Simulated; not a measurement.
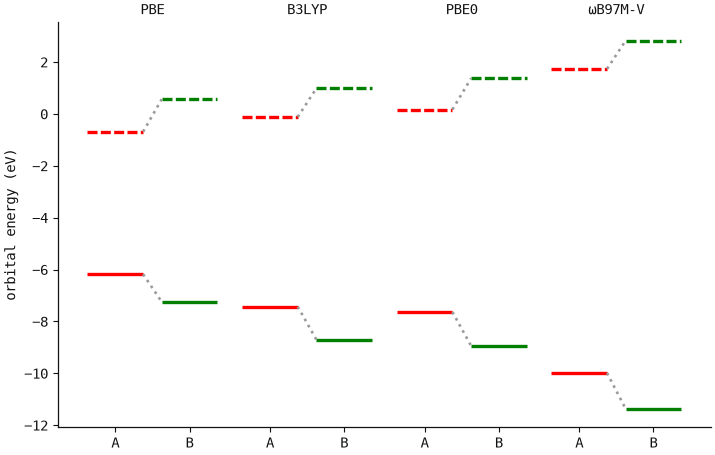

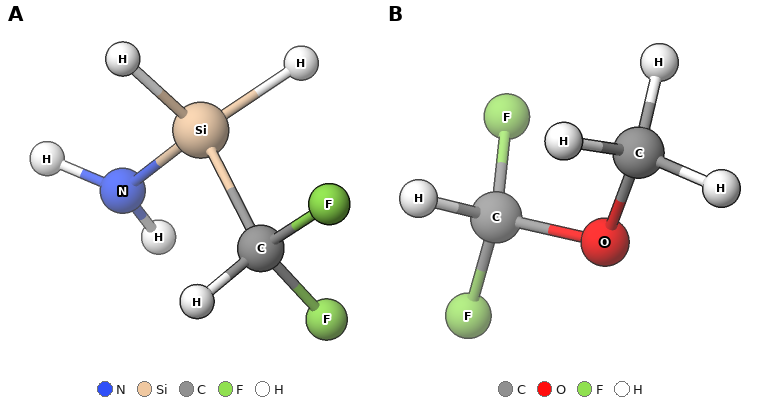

One change: A, CH₅F₂NSi (SMILES N[SiH2]C(F)F), becomes B, C₂H₄F₂O (SMILES COC(F)F). SiNH₄ (bound through Si) on C is replaced by CH₃O (bound through O). HOMO (solid) and LUMO (dashed) computed in def2-TZVPP at PBE0-D4/def2-TZVP geometries, both minima by their frequencies, gas phase. Empty levels above zero depend strongly on the basis.

> What does the change do to HOMO and LUMO?

PBE: the HOMO falls by 1.07 eV, the LUMO rises by 1.25 eV, and the separation goes from 5.49 to 7.81 eV. B3LYP: the HOMO falls by 1.27 eV, the LUMO rises by 1.10 eV, and the separation goes from 7.32 to 9.68 eV. PBE0: the HOMO falls by 1.30 eV, the LUMO rises by 1.20 eV, and the separation goes from 7.81 to 10.30 eV. ωB97M-V: the HOMO falls by 1.38 eV, the LUMO rises by 1.09 eV, and the separation goes from 11.73 to 14.20 eV.

> Do the functionals agree on the effect?

They agree on the direction for both levels; the HOMO shift lies between −1.38 and −1.07 eV and the LUMO shift between 1.09 and 1.25 eV, while the separations themselves differ by up to 6.4 eV between functionals.

Note: one conformer of each flexible molecule.
